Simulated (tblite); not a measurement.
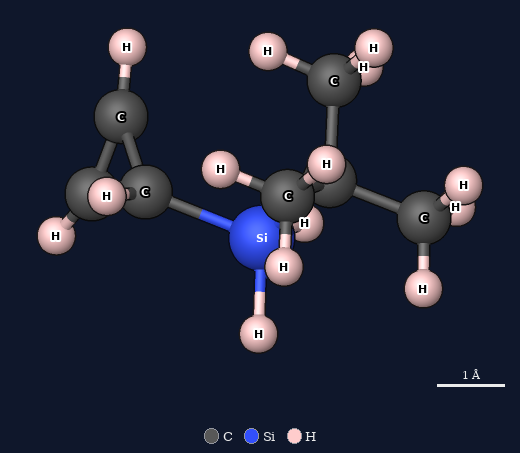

Figure 1. The structure (ball-and-stick view, seen at a tilt). Bond lengths as drawn: C–C 1.29 to 1.53 Å, C–H 1.06 to 1.09 Å, C–Si 1.89 to 1.92 Å and H–Si 1.47 Å.

**Frequency calculation of C$_{7}$H$_{14}$Si**

The run: frequency calculation of C$_{7}$H$_{14}$Si. Method and program: GFN2-xTB harmonic vibrations, gas phase (tblite 0.8.0).

It belongs to a series of runs on one base structure; here: H on Si replaced by tBu.

### Output
```
mode    cm-1     km/mol
  1      32.6      0.14
  2      41.3      0.13
  3     101.5      0.19
  4     209.9      0.05
  5     221.1      0.10
  6     230.6      0.10
  7     254.0      0.30
  8     261.5      0.24
  9     265.8      0.03
 10     284.2      2.51
 11     372.7      2.54
 12     375.9      0.54
 13     395.5      5.18
 14     500.0     91.99
 15     589.0      1.75
 16     614.8     11.43
 17     657.3      0.42
 18     684.0     30.16
 19     729.7    345.53
 20     767.5     54.84
 21     776.8    197.37
 22     813.9     10.33
 23     892.8     21.83
 24     921.7      5.28
 25     929.4      1.76
 26     965.5      0.00
 27     973.6      0.72
 28     974.0      0.57
 29    1029.4     10.00
 30    1034.3      6.62
 31    1035.3      4.57
 32    1189.0     27.27
 33    1224.6      2.50
 34    1225.1      0.66
 35    1238.8      3.57
 36    1297.2     16.11
 37    1410.5      2.05
 38    1412.1      1.60
 39    1432.9      0.28
 40    1500.9      0.03
 41    1501.5      0.00
 42    1502.5      0.23
 43    1515.4      3.29
 44    1516.0      2.69
 45    1519.8      2.87
 46    1779.9      4.79
 47    2202.5    445.39
 48    2215.7    236.43
 49    2912.2     80.61
 50    2990.7      1.40
 51    2991.7      0.06
 52    2998.1    171.96
 53    3016.2      2.88
 54    3021.9     26.16
 55    3024.7     50.34
 56    3027.8     58.80
 57    3029.9     50.51
 58    3031.4     47.00
 59    3222.3      8.87
 60    3247.9     12.10
```

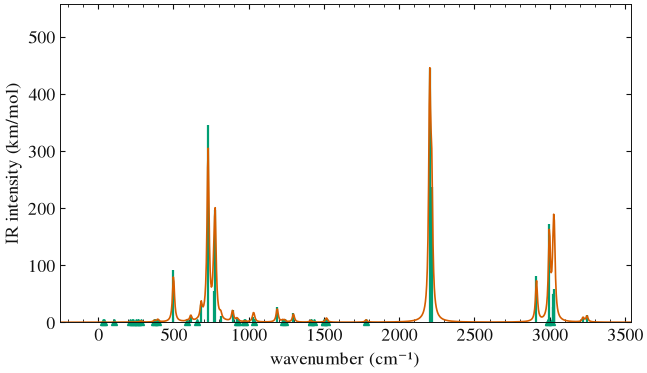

Figure 2. Harmonic infrared spectrum, unscaled: sticks (degenerate modes added up, dark ones marked on the axis) with a Lorentzian envelope of 16 cm⁻¹ full width, scaled to the tallest stick. 60 modes from 33 to 3248 cm⁻¹, none imaginary. The strongest line is at 2202 cm⁻¹ (445 km/mol).

The run was set up as follows.

### Input
```
{"job": {"kind": "ir", "xc": "GFN2-xTB", "basis": "xTB"}, "charge": 0, "multiplicity": 1}
C     -0.907340    -0.661393     1.315898
C     -0.983365     0.246901     0.087759
C     -2.347327     0.062014    -0.576287
C     -0.850235     1.701245     0.540890
Si     0.406448    -0.198466    -1.158922
C      2.105479    -0.016971    -0.357354
C      2.801875    -1.188642     0.301841
C      3.288651    -0.826907    -0.839766
H     -1.002374    -1.707126     1.029483
H      0.040212    -0.532121     1.834666
H     -1.710896    -0.427556     2.015083
H     -3.149564     0.304743     0.121005
H     -2.481476    -0.966323    -0.905295
H     -2.445025     0.710487    -1.444123
H     -1.647239     1.957875     1.239324
H      0.101816     1.867255     1.040727
H     -0.913796     2.378767    -0.308340
H      0.307502     0.691951    -2.324744
H      0.238988    -1.592128    -1.592768
H      2.341565     0.968609     0.049657
H      2.802646    -1.819196     1.156090
H      3.993045    -0.933635    -1.626457
```

The first line tells a small driver script what to run in tblite; the rest is the geometry in Å.

Run as:
```bash
OMP_NUM_THREADS=1 python <driver script> task.json out
```

### Results in brief

- outcome: converged
- total energy: −646.1209 eV
- zero-point energy: 114.5580 kcal/mol
- hardware: 1 CPU thread, shared host
- wall time: 0.87 s
- peak memory: 0.18 GiB

Hardware used: one thread of Arm Neoverse V2. The machine was shared with other jobs.
